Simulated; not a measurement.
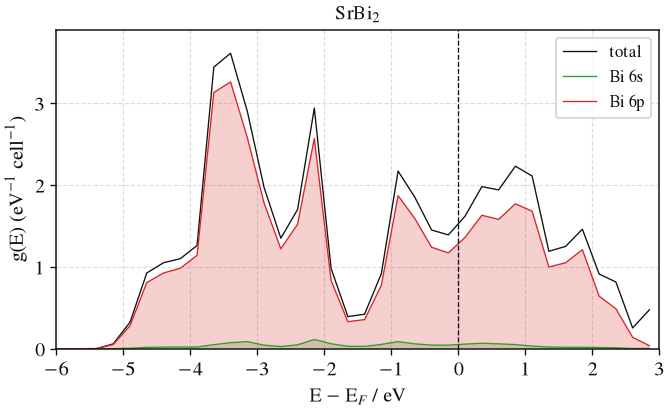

Density of states. Energies are counted from the Fermi level. The partial curves are projected on Löwdin-orthogonalised atomic shells.

System: SrBi₂, space group P1, 3 atoms in the cell, a cell with substituted atoms.

Space group P1 (No. 1). a = 4.854 Å, b = 4.905 Å, c = 4.912 Å, α = 90.52°, β = 119.60°, γ = 118.69°
| atom | site | symmetry | x | y | z |
| --- | --- | --- | --- | --- | --- |
| Sr | 1a | 1 | 0.9953 | 0.9792 | 0.9819 |
| Bi | 1a | 1 | 0.4985 | 0.2274 | 0.7635 |
| Bi | 1a | 1 | 0.4771 | 0.7136 | 0.2498 |

DFT with r2SCAN, PAW plane waves, no spin polarisation, 5×5×5 k mesh, 500 eV cutoff, Methfessel-Paxton smearing of 0.018 eV.

> Metal or insulator, and how many states lie at the Fermi level?

It is a metal. The density of states at the Fermi level is about 1.5 per eV and cell (mean within 0.25 eV), or 0.5 per atom.

> What carries the states at the Fermi level?

By projected weight, the states within 0.3 eV of the Fermi level are Bi 6p almost alone.

The structure was built from a prototype or by substitution, so it need not be a known phase. The atoms aren't at rest in this cell (largest force 1.5 eV/Å), so the relaxed material can differ. The cell is at 21 GPa in this functional. Spin-orbit coupling is left out, which matters for Bi.

The run behind this (3 atoms in its input) took 58 s (wall time) on 2 threads (processor not recorded). The program was a development build.
